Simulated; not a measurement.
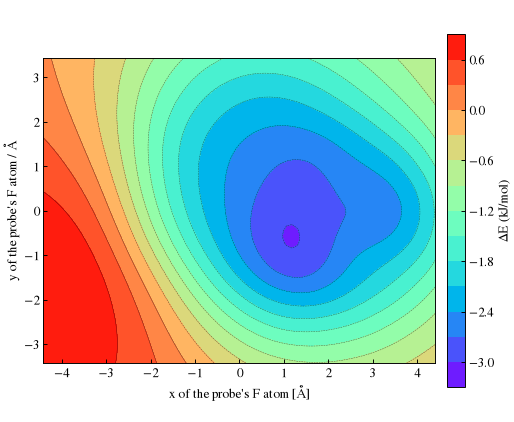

Energy landscape of C₂H₄OSi (SMILES O=C=C[SiH3]) with the probe HF. The probe is moved over a plane parallel to the molecule's main plane, 3.91 Å above it. Coordinates scanned: (1) x of the probe's F atom; (2) y of the probe's F atom. Nothing is relaxed (molecule and probe rigid, the probe upright with F nearest the plane). The scan uses a 19 × 15 grid. Energies are in kJ/mol, from molecule and probe far apart, each relaxed in its own basis (no counterpoise correction). All numbers below come from an electronic-structure code, RKS PBE0-D4/def2-SVPD.

Drawn: filled contours. Between grid points the surface is interpolated. 

**Where are the wells?**

The lowest grid point is at x of the probe's F atom = 0.98 Å, y of the probe's F atom = −0.49 Å, −3.00 kJ/mol from molecule and probe far apart, each relaxed in its own basis (no counterpoise correction). No other kind of well shows on this grid. The highest grid point, x of the probe's F atom = −4.41 Å, y of the probe's F atom = −1.47 Å, lies 3.89 kJ/mol above the lowest. Fitted over the points near the minimum, the curvatures are about 0.0058 and 0.01 eV/Å² along the soft and the stiff direction.

Each point was launched as `dft run input.yaml --threads 1 --pin off --max-ram 2560MiB --backend cpu --events-out ev --progress --plain --runs-dir out`. Time for the 285 points that were run: 59 min on 1 thread of Arm Neoverse N1 (shared host).
